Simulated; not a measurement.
System: C3H10AlF.

Input

```
crystal:
  periodic: [false, false, false]
  atoms:
    - {symbol: Al, position_ang: [0.037370, 0.123495, -0.090189]}
    - {symbol: F, position_ang: [1.283815, -1.576657, 0.414484]}
    - {symbol: C, position_ang: [-0.089005, -0.077001, -2.034406]}
    - {symbol: C, position_ang: [1.071091, 1.585121, 0.704268]}
    - {symbol: H, position_ang: [0.594446, -1.943622, 0.928625]}
    - {symbol: C, position_ang: [-1.348412, -0.759317, 1.030905]}
    - {symbol: H, position_ang: [0.872463, 0.092122, -2.529228]}
    - {symbol: H, position_ang: [-0.789123, 0.654058, -2.455123]}
    - {symbol: H, position_ang: [-0.447607, -1.066116, -2.335133]}
    - {symbol: H, position_ang: [1.273445, 1.431267, 1.768532]}
    - {symbol: H, position_ang: [2.032332, 1.729155, 0.201021]}
    - {symbol: H, position_ang: [0.529677, 2.534448, 0.619301]}
    - {symbol: H, position_ang: [-1.691261, -1.733967, 0.661037]}
    - {symbol: H, position_ang: [-2.242773, -0.124357, 1.024796]}
    - {symbol: H, position_ang: [-1.086557, -0.868431, 2.091013]}
basis:
  gaussian: {orbitals: def2-TZVPP}
hamiltonian: {xc: pbe0, dispersion: d4}
output: {orbitals: {seedname: orbitals}}
```

Run with:

```sh
dft run in.yaml --threads 8 --pin off --events-out ev --progress --plain --max-ram 19148MiB
```

The product side of a reaction path; geometry: PBE0-D4/def2-TZVP.

The calculation used an electronic-structure code, RKS PBE0-D4/def2-TZVPP.

> What will maps of the electron density and electron localisation function show?

Al–F (2.17 Å): ρ is about 0.24 e/Å³ halfway, with its minimum of 0.18 e/Å³ about 0.9 Å from Al; the ELF is about 0.25 at the midpoint.
F–H (0.94 Å): ρ is about 4.7 e/Å³ halfway; the ELF climbs to about 1 towards the hydrogen, as it does in any bond to H (an ordinary covalent bond to hydrogen).
C–H (1.10 Å): the density is about 1.9 e/Å³ at the midpoint; the ELF climbs to about 1 towards the hydrogen: a covalent bond by its length.

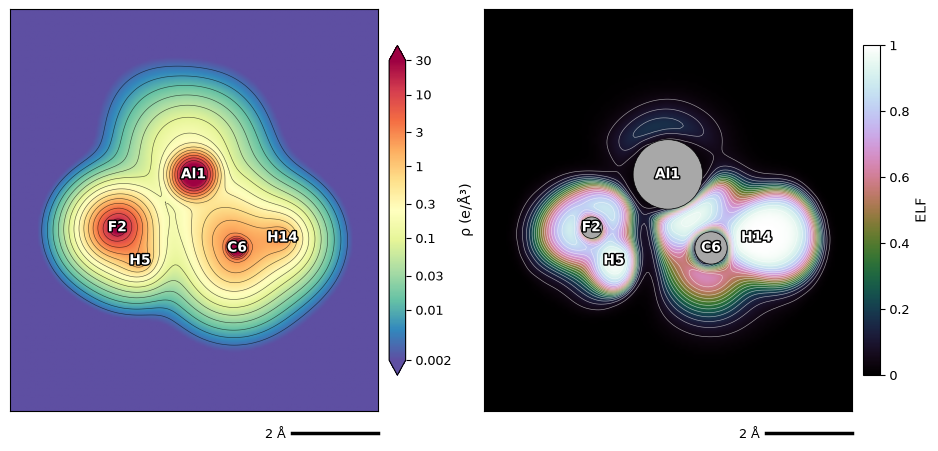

Computed electron density and electron localisation function on the plane of atoms F2, Al1 and C6, in this order. Grey discs cover the atomic cores in the ELF map. 

The PBE0-D4/def2-TZVPP run behind this (15 atoms in its input) took 2.4 s (wall time) on 8 threads of Arm Neoverse V1. The host was shared, so the time is rough. The program was a development build.
